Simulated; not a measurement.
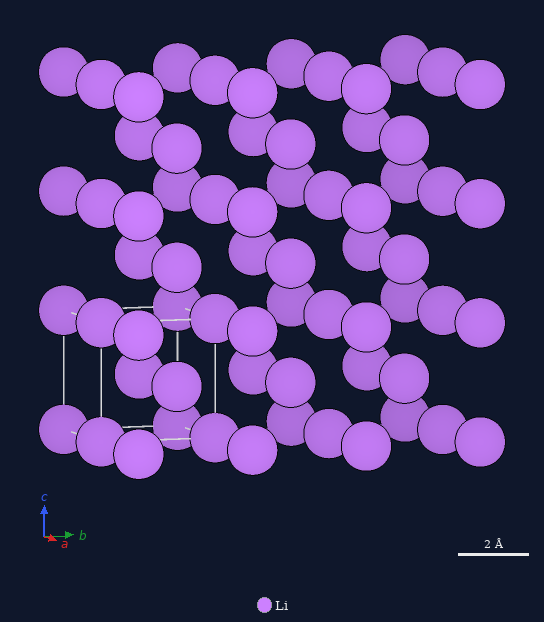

Fig. 1: The structure as given in the input (spheres-only view of the cell 2 times as large as that of the calculation, set on its symmetry axes, repeated 2 × 3 × 3, seen slightly off an axis).

# Geometry relaxation, with input and output: Li

- system: Li (Im-3m, 1 atom in the cell)
- method: DFT, PBEsol, PAW with the program's default frozen-core files, scalar-relativistic, no spin polarisation

The structure was built on a prototype by a generator; it need not be a known phase. It belongs to a series of runs on one base structure; here: bulk cell relaxed.

**Input file**
```yaml
crystal:
  lattice:
    - [-1.7148638923, 1.7148638923, 1.7148638923]
    - [1.7148638923, -1.7148638923, 1.7148638923]
    - [1.7148638923, 1.7148638923, -1.7148638923]
  atoms:
    - { symbol: Li, position: [0.0, 0.0, 0.0] }
kpoints:
  mp_grid: { grid: [18, 18, 18] }
scf:
  occupations: { method: fermi_dirac, width: 0.08 }
hamiltonian:
  xc: pbesol
  pseudopotentials: { kind: paw }
output:
  forces: true
  stress: true
relax:
  f_tol: 0.005
  max_steps: 40
  cell: {}
```

Command:
```bash
dft run input.yaml --threads 2 --pin off --max-ram 4096MiB --backend cpu --events-out ev --progress --plain --runs-dir out
```

**Log**
```
Engine: dft, aarch64-unknown-linux-gnu
Pseudopotentials: kind: paw
Pseudopotential: Li, paw, valence charge 3, recommended cutoff 420 eV (normal), Li.paw
Functional definition: PBEsol
  exchange = pbesol_x
  correlation = pbesol_c
Crystal: 1 atoms, lattice volume = 20.172 Å³
Basis set: ecut = 420 eV, 381 PW (Γ), exchange–correlation on 40×40×40 points (8 copies of the dense FFT grid, shifted against one another)
Bands: 6, of which v1, the nominal top of the filled ones, is band 2 counted from 1 (1 counted from 0)
Symmetry: 48 space group operations
Space group: Im-3m (ITA 229), of the structure as read, at distance tolerance 2.7e-5 Å
k-points: 195 of 5832
Non-local potential: Li, projectors of the file, l = 0: 3, l = 1: 2, l = 2: 1
PAW form: soft (Blöchl's): semilocal exchange-correlation on the pseudo side does not see the compensation charge
PAW one-centre angular grid: Li, 110 points (default); XC on 64 Gauss nodes
Initial density: superposition of atomic densities (neutral atoms: chi_scale 0, normalization atom), corrected by the library's trained network
Initial wavefunctions: pseudopotential atomic-orbital guess
Functional: x = pbesol(κ = 0.804, μ = 0.12345679012345678), c = pbesol(β = 0.046)
SCF iter   1: F=—  HF=-203.003678 eV  |F-HF|=—  |Δ(HF+E_count)|=         —  Δρ=1.44e-3  dr2=1.31e-4  ethr=1.77e-3  ⟨swp⟩=4.0  Hψ=9094  notcnv=0
preconditioner: auto → none  [metal: Δε(μ)=0.053 eV  Ē_g=10.729 eV  σ=0.080 eV  W_gap=0.16  n_scr=0 (ndim 8)  ℏωp=8.3 eV  f_vac=0.000  D(μ)=0.47/eV (n_scr^D=0)]
SCF iter   2: F=—  HF=-203.003189 eV  |F-HF|=—  |Δ(HF+E_count)|=   4.89e-4  Δρ=5.51e-4  dr2=1.85e-5  ethr=4.36e-6  ⟨swp⟩=2.2  Hψ=2959  notcnv=0
SCF iter   3: F=—  HF=-203.003105 eV  |F-HF|=—  |Δ(HF+E_count)|=   8.42e-5  Δρ=1.86e-5  dr2=3.60e-8  ethr=6.17e-7  ⟨swp⟩=2.0  Hψ=1445  notcnv=0  defer=2
iter 4 did not close the SCF: its close was put off for the readings that it lacked (scf_convergence_deferred on its scf_iter line)
SCF iter   4: F=-203.003099 eV  HF=-203.003099 eV  |F-HF|=5.05e-10  |Δ(HF+E_count)|=   5.80e-6  Δρ=1.57e-6  dr2=3.23e-10  ethr=1.20e-9  ⟨swp⟩=2.1  Hψ=1445  notcnv=0  defer=2
iter 5 did not close the SCF: its close was put off for the readings that it lacked (scf_convergence_deferred on its scf_iter line)
SCF iter   5: F=-203.003099 eV  HF=-203.003099 eV  |F-HF|=8.53e-14  |Δ(HF+E_count)|=  5.39e-10  Δρ=3.51e-8  dr2=6.59e-14  ethr=1.08e-11  ⟨swp⟩=2.0  Hψ=1453  notcnv=0  defer=2
SCF iter   6: F=-203.003099 eV  HF=-203.003099 eV  |F-HF|=5.68e-14  |Δ(HF+E_count)|=    0.00e0  Δρ=4.95e-9  dr2=1.52e-15  ethr=1.00e-12  ⟨swp⟩=1.0  Hψ=2883  notcnv=0
SCF 1 converged in 6 iterations: F = -203.003099 eV  dr2 = 1.52e-15
  greatest PAW one-centre occupation: 0.999 electrons in one spin orbital (limit 2), on the Li atom at site 0 (counted from 0), in its partial waves of l = 0
relax step   1: F+E_penalty+E_count = -203.00309916 eV  Δ(F+E_penalty+E_count) = +0.000e0 eV  max|allowed force component| = 0.000e0 eV/Å  Δτ_max = 0.0000 Å  P = +0.050 GPa  Ω = 20.172 Å³  (6 SCF iters, dr2 threshold 1.00e-7 eV, accepted)
Initial density: handed on by an earlier stage of this run
Initial wavefunctions: pseudopotential atomic-orbital guess (no wavefunctions were taken with the density)
iter 1 solved again at ethr=7.52e-11 eV; its pass at ethr=3.10e-3 eV (dr2=2.26e-9 eV) is discarded
SCF iter   1: F=—  HF=-203.003105 eV  |F-HF|=—  |Δ(HF+E_count)|=         —  Δρ=3.99e-7  dr2=8.49e-12  ethr=7.52e-11  ⟨swp⟩=3.3  Hψ=13016  notcnv=0
preconditioner: auto → none  [metal: Δε(μ)=0.053 eV  Ē_g=10.727 eV  σ=0.080 eV  W_gap=0.16  n_scr=0 (ndim 8)  ℏωp=8.3 eV  f_vac=0.000  D(μ)=0.47/eV (n_scr^D=0)]
SCF iter   2: F=-203.003099 eV  HF=-203.003099 eV  |F-HF|=3.58e-12  |Δ(HF+E_count)|=   5.83e-6  Δρ=1.94e-7  dr2=1.98e-12  ethr=1.00e-12  ⟨swp⟩=5.0  Hψ=2979  notcnv=0
SCF 2 converged in 2 iterations: F = -203.003099 eV  dr2 = 1.98e-12
relax step   2: F+E_penalty+E_count = -203.00309916 eV  Δ(F+E_penalty+E_count) = -2.842e-14 eV  max|allowed force component| = 0.000e0 eV/Å  Δτ_max = 0.0000 Å  P = +0.050 GPa  Ω = 20.172 Å³  stress off target by 4.95e-2 GPa  SCF on the basis re-selected at this cell (its energy is not comparable with the rows above)  (2 SCF iters)
basis re-selected at this cell: Δ(F+E_penalty+E_count) = -2.842e-14 eV, ΔP = -0.000 GPa vs the last step (what re-selecting the basis moved, of the pressure what is left beyond the Pulay correction that the steps carried, after the strain that the cell walked since its last selection, with what the two solves' SCF thresholds leave and, on support functions, any second-order correction that the steps lacked; it is no measure of the basis error at this ecutwfc). This SCF's stress stands 4.95e-2 GPa from its target on what of the cell is left free (relax.cell.stress_tol is 5.00e-2 GPa) and its largest allowed force component is 0.00e0 eV/Å (relax.f_tol is 5.00e-3 eV/Å): within both
SCF converged after 2 iterations
Free energy (F): -203.003099 eV
Harris-Foulkes:  -203.003099 eV  (|F-HF|=3.58e-12)
Internal energy: -202.993264 eV  (E = F + TS)
E sigma→0 (E₀):  -202.998181 eV
Entropy (-TS):   -0.009836 eV (-9.836 meV/atom)
Fermi energy:    1.042671 eV
--- Per-component energies (eV) ---
  E_band       = -90.092231
  E_kinetic    = 21.187852
  E_local      = -131.821792  (includes V_loc(G=0)·N_el)
  E_nonlocal   = -33.194540
  E_hartree    = 39.079257
  E_xc         = -9.897594
  E_vxc        = -12.814750  (∫ρ·V_xc dr)
  E_paw        = -19.589824  (= ΣΔE_a)
  E_vpaw       = -11.607527  (= ΣTr[D̂ρ^β])
  E_aug_tail   = 0.000007  (compensation charges beyond the density's cutoff)
  E_ewald      = -68.756629
  E_smearing   = -0.009836  (= −TS)
  E_closure    = 0.000000  (closes the sum)
  Σ components = -203.003099   (vs F -203.003099, Δ=0.00e0)
--- Forces (eV/Å), atoms counted from 1 ---
  atom   1  Li    -0.00000000    -0.00000000     0.00000000
  max |Σ_I F_I| component: 1.34e-32 eV/Å
--- Stress (GPa, compression-positive) ---
        0.049506      -0.000000       0.000000
       -0.000000       0.049506      -0.000000
        0.000000      -0.000000       0.049506
  P = ⅓ Tr σ = 0.0495 GPa (0.495 kbar)
--- Relaxed structure (1 steps of the walk, 1 accepted, 1 SCFs on fresh bases) ---
  F+E_penalty+E_count = -203.00309916 eV   max|allowed force component| = 0.000e0 eV/Å   (the final SCF, on the basis selected at the relaxed cell)
  cell:  # Å, volume = 20.1720 Å³
    - [-1.7148638923, 1.7148638923, 1.7148638923]
    - [1.7148638923, -1.7148638923, 1.7148638923]
    - [1.7148638923, 1.7148638923, -1.7148638923]
  atoms:
    - { symbol: Li, position: [0.0, 0.0, 0.0] }
```

**Trajectory as extended XYZ (Å, eV, eV/Å), 2 frames, from step=1 to step=2**
```
1
Lattice="-1.7149 1.7149 1.7149 1.7149 -1.7149 1.7149 1.7149 1.7149 -1.7149" Properties=species:S:1:pos:R:3:forces:R:3 step=1 energy=-203.00310 pressure_GPa=0.05
Li    0.0000    0.0000    0.0000    0.0000   0.0000   0.0000
1
Lattice="-1.7149 1.7149 1.7149 1.7149 -1.7149 1.7149 1.7149 1.7149 -1.7149" Properties=species:S:1:pos:R:3:forces:R:3 step=2 energy=-203.00310 pressure_GPa=0.05
Li    0.0000    0.0000    0.0000    0.0000   0.0000   0.0000
```

**Results in brief**

```json
{"quantity": "outcome", "value": "converged"}
{"quantity": "space group (tolerance 0.01 Å)", "value": "Im-3m (229)"}
{"quantity": "electrons treated", "value": "3"}
{"quantity": "free energy", "value": "−203.0031 eV"}
{"quantity": "Fermi energy", "value": "1.043 eV"}
{"quantity": "pressure", "value": "0.05 GPa"}
{"quantity": "final volume", "value": "20.17 Å³"}
{"quantity": "largest force (length of the vector) at the end", "value": "under 0.001 eV/Å"}
{"quantity": "final cell", "value": "a = 2.970 Å, b = 2.970 Å, c = 2.970 Å, α = 109.47°, β = 109.47°, γ = 109.47°"}
{"quantity": "hardware", "value": "2 threads of Arm Neoverse N1, 60 GiB of memory available, shared host"}
{"quantity": "wall time", "value": "2.6 s (CPU time 4.7 s)"}
{"quantity": "peak memory", "value": "0.28 GiB"}
```
